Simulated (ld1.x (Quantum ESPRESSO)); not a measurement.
# A TM potential for Bi, from input to tests, part 2 of 2

Do these settings give a usable potential? It is generated, then checked for transferability, scattering, ghosts and hardness.

ld1.x (Quantum ESPRESSO) 7.5; PBE, scalar-relativistic. The steps go on from the part before.

**3. Testing the new file in other configurations**

File Bi.test.in:

```
 &input
   title='Bi', zed=83., rel=1, dft='PBE', iswitch=2,
   config='[Xe] 4f14 5d10 6s2 6p3'
 /
 &test
   file_pseudo='Bi.UPF', nconf=8,
   configts(1)='5s2 5p6 5d10 6s2 6p3',
   configts(2)='5s2 5p6 5d10 6s2 6p2',
   configts(3)='5s2 5p6 5d10 6s2 6p1',
   configts(4)='5s2 5p6 5d10 6s2 6p0',
   configts(5)='5s2 5p5 5d10 6s2 6p3',
   configts(6)='5s1 5p6 5d10 6s2 6p3',
   configts(7)='5s2 5p6 5d9 6s2 6p3',
   configts(8)='5s2 5p6 5d10 6s2 6p3.3'
 /
```

Started as:

```sh
$ ld1.x < Bi.test.in > Bi.test.out
```

Bi.test.out, the pseudopotential blocks, each with the warnings that came before it:

```text
     Warning: n=1, l=0 expected 0 nodes, found 1
     ---------------------- Testing the pseudopotential ----------------------

     Bi
     scalar relativistic calculation

     atomic number is 83.00   valence charge is 23.00
     dft =PBE   lsd =0 sic =0 latt =0  beta=0.20 tr2=1.0E-14
     mesh =1283 r(mesh) = 100.09897 xmin = -7.00 dx = 0.01250

     n l     nl             e AE (Ry)        e PS (Ry)    De AE-PS (Ry)
     1 0     5S   1( 2.00)      -11.59733      -11.59732       -0.00001
     2 1     5P   1( 6.00)       -7.04542       -7.04560        0.00018
     3 2     5D   1(10.00)       -1.99050       -1.99051        0.00001
     2 0     6S   1( 2.00)       -1.06401       -1.04192       -0.02209  !
     3 1     6P   1( 3.00)       -0.33594       -0.32251       -0.01343  !

     eps = 6.8E-15  iter = 18

     Etot =  -43061.551493 Ry,  -21530.775746 Ha, -585882.255013 eV
     Etotps =  -608.412457 Ry,    -304.206228 Ha,   -8277.873178 eV

     Ekin =     129.155659 Ry,      64.577829 Ha,    1757.252259 eV
     Encl =    -871.369705 Ry,    -435.684852 Ha,  -11855.588801 eV
     Ehrt =     351.195997 Ry,     175.597999 Ha,    4778.264963 eV
     Ecxc =    -220.923173 Ry,    -110.461587 Ha,   -3005.812900 eV
     (Ecc =    -176.377076 Ry,     -88.188538 Ha,   -2399.732370 eV)
     Epseu=       3.528766 Ry,       1.764383 Ha,      48.011301 eV

     ---------------------- End of pseudopotential test ----------------------

     ---------------------- Testing the pseudopotential ----------------------

     Bi
     scalar relativistic calculation

     atomic number is 83.00   valence charge is 23.00
     dft =PBE   lsd =0 sic =0 latt =0  beta=0.20 tr2=1.0E-14
     mesh =1283 r(mesh) = 100.09897 xmin = -7.00 dx = 0.01250

     n l     nl             e AE (Ry)        e PS (Ry)    De AE-PS (Ry)
     1 0     5S   1( 2.00)      -12.19578      -12.19206       -0.00372
     2 1     5P   1( 6.00)       -7.64384       -7.64073       -0.00311
     3 2     5D   1(10.00)       -2.58649       -2.58360       -0.00289
     2 0     6S   1( 2.00)       -1.62502       -1.60511       -0.01991  !
     3 1     6P   1( 2.00)       -0.84073       -0.83399       -0.00674  !

     eps = 9.0E-15  iter = 14

     Etot =  -43060.969920 Ry,  -21530.484960 Ha, -585874.342311 eV
     Etotps =  -607.841076 Ry,    -303.920538 Ha,   -8270.099144 eV
     dEtot_ae =       0.581573 Ry
     dEtot_ps =       0.571381 Ry,   Delta E=       0.010192 Ry

     Ekin =     128.724063 Ry,      64.362031 Ha,    1751.380096 eV
     Encl =    -857.793940 Ry,    -428.896970 Ha,  -11670.881104 eV
     Ehrt =     338.019835 Ry,     169.009917 Ha,    4598.994142 eV
     Ecxc =    -220.373610 Ry,    -110.186805 Ha,   -2998.335706 eV
     (Ecc =    -176.377076 Ry,     -88.188538 Ha,   -2399.732370 eV)
     Epseu=       3.582576 Ry,       1.791288 Ha,      48.743428 eV

     ---------------------- End of pseudopotential test ----------------------

     ---------------------- Testing the pseudopotential ----------------------

     Bi
     scalar relativistic calculation

     atomic number is 83.00   valence charge is 23.00
     dft =PBE   lsd =0 sic =0 latt =0  beta=0.20 tr2=1.0E-14
     mesh =1283 r(mesh) = 100.09897 xmin = -7.00 dx = 0.01250

     n l     nl             e AE (Ry)        e PS (Ry)    De AE-PS (Ry)
     1 0     5S   1( 2.00)      -12.88848      -12.87958       -0.00891  !
     2 1     5P   1( 6.00)       -8.33609       -8.32832       -0.00777  !
     3 2     5D   1(10.00)       -3.27313       -3.26678       -0.00636  !
     2 0     6S   1( 2.00)       -2.25679       -2.24249       -0.01430  !
     3 1     6P   1( 1.00)       -1.41074       -1.41460        0.00385

     eps = 1.4E-15  iter = 24

     Etot =  -43059.849300 Ry,  -21529.924650 Ha, -585859.095501 eV
     Etotps =  -606.721619 Ry,    -303.360809 Ha,   -8254.868157 eV
     dEtot_ae =       1.702193 Ry
     dEtot_ps =       1.690838 Ry,   Delta E=       0.011355 Ry

     Ekin =     127.994923 Ry,      63.997462 Ha,    1741.459647 eV
     Encl =    -842.104914 Ry,    -421.052457 Ha,  -11457.421032 eV
     Ehrt =     323.451522 Ry,     161.725761 Ha,    4400.782143 eV
     Ecxc =    -219.719345 Ry,    -109.859672 Ha,   -2989.433979 eV
     (Ecc =    -176.377076 Ry,     -88.188538 Ha,   -2399.732370 eV)
     Epseu=       3.656195 Ry,       1.828097 Ha,      49.745065 eV

     ---------------------- End of pseudopotential test ----------------------

     ---------------------- Testing the pseudopotential ----------------------

     Bi
     scalar relativistic calculation

     atomic number is 83.00   valence charge is 23.00
     dft =PBE   lsd =0 sic =0 latt =0  beta=0.20 tr2=1.0E-14
     mesh =1283 r(mesh) = 100.09897 xmin = -7.00 dx = 0.01250

     n l     nl             e AE (Ry)        e PS (Ry)    De AE-PS (Ry)
     1 0     5S   1( 2.00)      -13.65481      -13.63806       -0.01675  !
     2 1     5P   1( 6.00)       -9.10127       -9.08632       -0.01495  !
     3 2     5D   1(10.00)       -4.02884       -4.01770       -0.01113  !
     2 0     6S   1( 2.00)       -2.93979       -2.93365       -0.00615  !
     3 1     6P   1( 0.00)       -2.02934       -2.04638        0.01704  !

     eps = 3.6E-15  iter = 17

     Etot =  -43058.133641 Ry,  -21529.066820 Ha, -585835.752762 eV
     Etotps =  -604.994867 Ry,    -302.497434 Ha,   -8231.374508 eV
     dEtot_ae =       3.417852 Ry
     dEtot_ps =       3.417589 Ry,   Delta E=       0.000263 Ry

     Ekin =     126.965232 Ry,      63.482616 Ha,    1727.449978 eV
     Encl =    -824.795853 Ry,    -412.397927 Ha,  -11221.919267 eV
     Ehrt =     308.086730 Ry,     154.043365 Ha,    4191.733503 eV
     Ecxc =    -218.996473 Ry,    -109.498237 Ha,   -2979.598813 eV
     (Ecc =    -176.377076 Ry,     -88.188538 Ha,   -2399.732370 eV)
     Epseu=       3.745498 Ry,       1.872749 Ha,      50.960092 eV

     ---------------------- End of pseudopotential test ----------------------

     ---------------------- Testing the pseudopotential ----------------------

     Bi
     scalar relativistic calculation

     atomic number is 83.00   valence charge is 23.00
     dft =PBE   lsd =0 sic =0 latt =0  beta=0.20 tr2=1.0E-14
     mesh =1283 r(mesh) = 100.09897 xmin = -7.00 dx = 0.01250

     n l     nl             e AE (Ry)        e PS (Ry)    De AE-PS (Ry)
     1 0     5S   1( 2.00)      -12.76774      -12.78695        0.01921  !
     2 1     5P   1( 5.00)       -8.16796       -8.17525        0.00728  !
     3 2     5D   1(10.00)       -3.00487       -3.01048        0.00561  !
     2 0     6S   1( 2.00)       -1.80424       -1.78258       -0.02166  !
     3 1     6P   1( 3.00)       -0.94636       -0.92804       -0.01833  !

     eps = 1.3E-15  iter = 26

     Etot =  -43053.965615 Ry,  -21526.982807 Ha, -585779.043880 eV
     Etotps =  -600.813879 Ry,    -300.406940 Ha,   -8174.489262 eV
     dEtot_ae =       7.585878 Ry
     dEtot_ps =       7.598578 Ry,   Delta E=      -0.012699 Ry

     Ekin =     129.423629 Ry,      64.711815 Ha,    1760.898185 eV
     Encl =    -843.408676 Ry,    -421.704338 Ha,  -11475.159620 eV
     Ehrt =     328.751630 Ry,     164.375815 Ha,    4472.893789 eV
     Ecxc =    -219.439614 Ry,    -109.719807 Ha,   -2985.628051 eV
     (Ecc =    -176.377076 Ry,     -88.188538 Ha,   -2399.732370 eV)
     Epseu=       3.859152 Ry,       1.929576 Ha,      52.506435 eV

     ---------------------- End of pseudopotential test ----------------------

     ---------------------- Testing the pseudopotential ----------------------

     Bi
     scalar relativistic calculation

     atomic number is 83.00   valence charge is 23.00
     dft =PBE   lsd =0 sic =0 latt =0  beta=0.20 tr2=1.0E-14
     mesh =1283 r(mesh) = 100.09897 xmin = -7.00 dx = 0.01250

     n l     nl             e AE (Ry)        e PS (Ry)    De AE-PS (Ry)
     1 0     5S   1( 1.00)      -12.83106      -12.92109        0.09003  !
     2 1     5P   1( 6.00)       -8.21682       -8.23739        0.02056  !
     3 2     5D   1(10.00)       -3.03225       -3.03820        0.00596  !
     2 0     6S   1( 2.00)       -1.80624       -1.79379       -0.01245  !
     3 1     6P   1( 3.00)       -0.94690       -0.92799       -0.01891  !

     eps = 9.0E-15  iter = 20

     Etot =  -43049.359792 Ry,  -21524.679896 Ha, -585716.378467 eV
     Etotps =  -596.166599 Ry,    -298.083300 Ha,   -8111.259798 eV
     dEtot_ae =      12.191701 Ry
     dEtot_ps =      12.245858 Ry,   Delta E=      -0.054156 Ry

     Ekin =     133.826610 Ry,      66.913305 Ha,    1820.803783 eV
     Encl =    -841.924082 Ry,    -420.962041 Ha,  -11454.960687 eV
     Ehrt =     328.033957 Ry,     164.016979 Ha,    4463.129357 eV
     Ecxc =    -218.739298 Ry,    -109.369649 Ha,   -2976.099759 eV
     (Ecc =    -176.377076 Ry,     -88.188538 Ha,   -2399.732370 eV)
     Epseu=       2.636213 Ry,       1.318107 Ha,      35.867508 eV

     ---------------------- End of pseudopotential test ----------------------

     ---------------------- Testing the pseudopotential ----------------------

     Bi
     scalar relativistic calculation

     atomic number is 83.00   valence charge is 23.00
     dft =PBE   lsd =0 sic =0 latt =0  beta=0.20 tr2=1.0E-14
     mesh =1283 r(mesh) = 100.09897 xmin = -7.00 dx = 0.01250

     n l     nl             e AE (Ry)        e PS (Ry)    De AE-PS (Ry)
     1 0     5S   1( 2.00)      -12.63646      -12.64174        0.00528  !
     2 1     5P   1( 6.00)       -8.05858       -8.06454        0.00596  !
     3 2     5D   1( 9.00)       -2.93266       -2.93794        0.00528  !
     2 0     6S   1( 2.00)       -1.79075       -1.76737       -0.02337  !
     3 1     6P   1( 3.00)       -0.94225       -0.92467       -0.01758  !

     eps = 5.3E-15  iter = 12

     Etot =  -43059.102369 Ry,  -21529.551184 Ha, -585848.932980 eV
     Etotps =  -605.959721 Ry,    -302.979861 Ha,   -8244.502013 eV
     dEtot_ae =       2.449124 Ry
     dEtot_ps =       2.452735 Ry,   Delta E=      -0.003611 Ry

     Ekin =     126.437748 Ry,      63.218874 Ha,    1720.273200 eV
     Encl =    -846.799816 Ry,    -423.399908 Ha,  -11521.298431 eV
     Ehrt =     330.404937 Ry,     165.202469 Ha,    4495.388180 eV
     Ecxc =    -219.756526 Ry,    -109.878263 Ha,   -2989.939849 eV
     (Ecc =    -176.377076 Ry,     -88.188538 Ha,   -2399.732370 eV)
     Epseu=       3.753935 Ry,       1.876967 Ha,      51.074887 eV

     ---------------------- End of pseudopotential test ----------------------

     ---------------------- Testing the pseudopotential ----------------------

     Bi
     scalar relativistic calculation

     atomic number is 83.00   valence charge is 23.00
     dft =PBE   lsd =0 sic =0 latt =0  beta=0.20 tr2=1.0E-14
     mesh =1283 r(mesh) = 100.09897 xmin = -7.00 dx = 0.01250

     n l     nl             e AE (Ry)        e PS (Ry)    De AE-PS (Ry)
     1 0     5S   1( 2.00)      -11.44193      -11.44304        0.00112
     2 1     5P   1( 6.00)       -6.88998       -6.89119        0.00121
     3 2     5D   1(10.00)       -1.83530       -1.83633        0.00103
     2 0     6S   1( 2.00)       -0.91510       -0.89322       -0.02188  !
     3 1     6P   1( 3.30)       -0.20185       -0.18745       -0.01440  !

     eps = 8.8E-15  iter = 21

     Etot =  -43061.631878 Ry,  -21530.815939 Ha, -585883.348711 eV
     Etotps =  -608.488693 Ry,    -304.244347 Ha,   -8278.910432 eV
     dEtot_ae =      -0.080385 Ry
     dEtot_ps =      -0.076237 Ry,   Delta E=      -0.004149 Ry

     Ekin =     129.227152 Ry,      64.613576 Ha,    1758.224978 eV
     Encl =    -874.892922 Ry,    -437.446461 Ha,  -11903.524613 eV
     Ehrt =     354.718303 Ry,     177.359152 Ha,    4826.188381 eV
     Ecxc =    -221.058836 Ry,    -110.529418 Ha,   -3007.658681 eV
     (Ecc =    -176.377076 Ry,     -88.188538 Ha,   -2399.732370 eV)
     Epseu=       3.517609 Ry,       1.758804 Ha,      47.859504 eV

     ---------------------- End of pseudopotential test ----------------------
```

Excitation and ionisation energies from 5s2 5p6 5d10 6s2 6p3, with the error of the potential. The frozen-core shift comes from a second all-electron run, not shown, with the core orbitals held at their reference shape; it is that run's ΔE less the relaxed one.

```tsv
valence configuration	charge	ΔE all-electron (eV)	error AE − PS (meV)	frozen-core shift (meV)
5s2 5p6 5d10 6s2 6p2	+1	7.913	+139	+3.0
5s2 5p6 5d10 6s2 6p1	+2	23.160	+154	+9.1
5s2 5p6 5d10 6s2 6p0	+3	46.502	+3.6	+19
5s2 5p5 5d10 6s2 6p3	+1	103.211	-173	+116
5s1 5p6 5d10 6s2 6p3	+1	165.877	-737	+161
5s2 5p6 5d9 6s2 6p3	+1	33.322	-49	+2.3
5s2 5p6 5d10 6s2 6p3.3	-0.3	-1.094	-56	-0.4
```

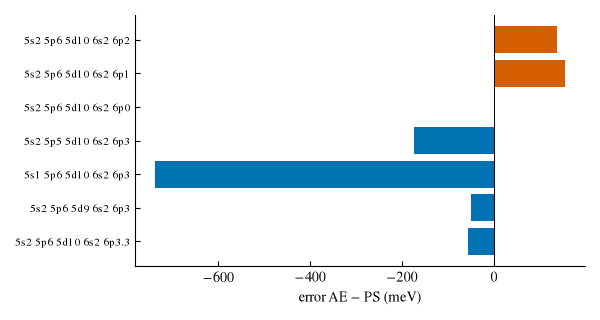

Error of the potential in each test configuration.

**4. Does it scatter like the atom?**

Taken from the files of the generation run. The phase is arctan(r·u′/u) with u = r·R, unwrapped, with energies in Ry. A pole is an energy at which the radial function vanishes at the test radius. The pseudo phase is shifted by a multiple of π to meet the all-electron one at the reference energy. Levels narrower than the energy grid can be missing from the poles. The last column is the largest difference on the grid between −1 and +1 Ry.

| channel | radius (bohr) | reference (Ry) | poles AE | poles PS | window around the reference with phases within 0.05 rad (Ry) | largest difference near zero (rad) |
| --- | --- | --- | --- | --- | --- | --- |
| s | 1.84 | -11.60 | -11.51 | -11.51, 4.82 | below -1.4 | 0.065 |
| p | 1.84 | -7.05 | -6.78 | -6.78 | below 0.2 | 0.117 |
| d | 1.84 | -1.99 | -0.98 | -0.98 | below 4.0 | 0.003 |

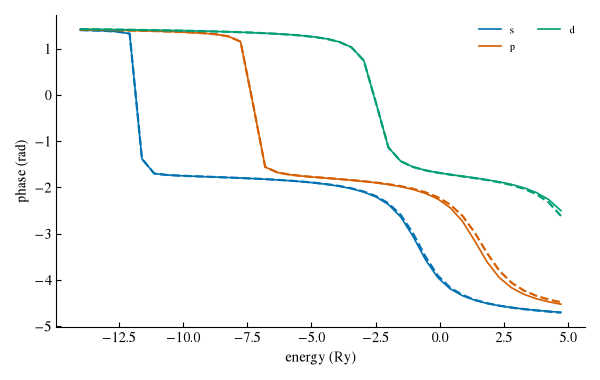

All-electron (solid) and pseudo (dashed) phases against energy.

**5. Cutoff and ghost test in a Bessel basis**

This step uses the generator's waves and projectors in a separate script. Basis: spherical Bessel functions vanishing at 20 bohr, q² up to the cutoff; potential fixed at the reference.

All-electron valence levels (Ry): 5s -11.5973, 6s -1.0640, 5p -7.0454, 6p -0.3359, 5d -1.9905. The lowest levels of each channel (Ry) by cutoff; the last column sums, over occupied levels, occupation times the distance from the level at 400 Ry. A positive value at high cutoff is not a bound level.

```csv
cutoff (Ry),s #1,s #2,p #1,p #2,p #3,d #1,f #1,Σ f·Δε (mRy)
8,-10.7344,-0.7808,-4.1451,-0.1092,0.0461,-0.2929,0.1073,37266.6
25,-11.4858,-1.0247,-54.2768,-5.5265,-0.1519,-1.6582,0.1073,13206.3
50,-11.5920,-1.0398,-455.4883,-6.7932,-0.2787,-1.9876,0.1073,1689.2
100,-11.5971,-1.0418,-763.7744,-7.0331,-0.3201,-1.9904,0.1073,83.0
180,-11.5973,-1.0419,-837.6873,-7.0445,-0.3223,-1.9905,0.1073,6.7
300,-11.5973,-1.0419,-846.5333,-7.0455,-0.3225,-1.9905,0.1073,0.4
400,-11.5973,-1.0419,-847.3019,-7.0456,-0.3225,-1.9905,0.1073,0.0
```

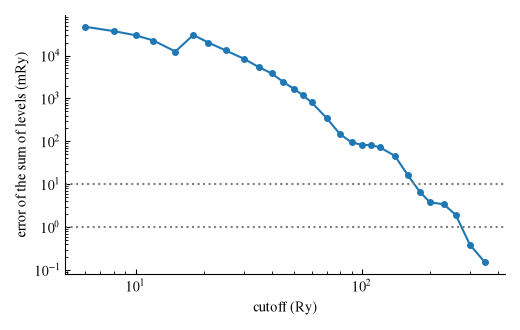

Occupation-weighted error of the valence levels against the cutoff; the dotted lines mark 10 and 1 mRy.

The sum stays within 10 mRy from 180 Ry and within 1 mRy from 300 Ry. The sum leaves out empty levels, which can need more. Ghost test: ghost state, bound below the all-electron valence or empty levels of the same l: p at -11528.1 eV.

**6. Results**

What follows sums up all 2 parts.

```
                                                quantity                               value
               cutoffs for 10 and 1 mRy, occupied levels                   180 Ry and 300 Ry
                                            bound ghosts                   p at -11528.13 eV
                       largest miss of a reference level                        301 meV (6s)
                            largest test error (AE − PS)  -737 meV, for 5s1 5p6 5d10 6s2 6p3
largest phase difference near zero energy, channels read                           0.117 rad
```

A bound ghost (p) makes it unfit for use: electrons can fall into a state that the atom doesn't have. Already in the reference configuration the 6s level is off by 301 meV; it has no partial wave or projector of its own. The worst unpolarised test, 5s1 5p6 5d10 6s2 6p3, is off by 737 meV on 165.9 eV; by total energies transferability rates as poor. That test lies far up in energy; among those under 40 eV, nearer to bonding, the largest error is 154 meV. Freezing the core alone would shift it much less, so the error comes from the pseudisation. By its cutoff, 180 Ry for the looser tolerance, it is very hard. The slowest occupied level is 5p: taken alone it needs 200 Ry to come within 1 mRy, against 160 Ry for 6p. Near zero energy the largest phase difference among the channels read is 0.12 rad, in the p channel. Note that the frozen 4f shell (-153 eV) lies hardly deeper, if at all, than the valence 5s shell (-158 eV). These are tests on the free atom; a crystal test is still owed.

Cost: the run behind this took 2.4 s of wall time on one thread of Arm Neoverse V2. The machine was shared with other jobs.
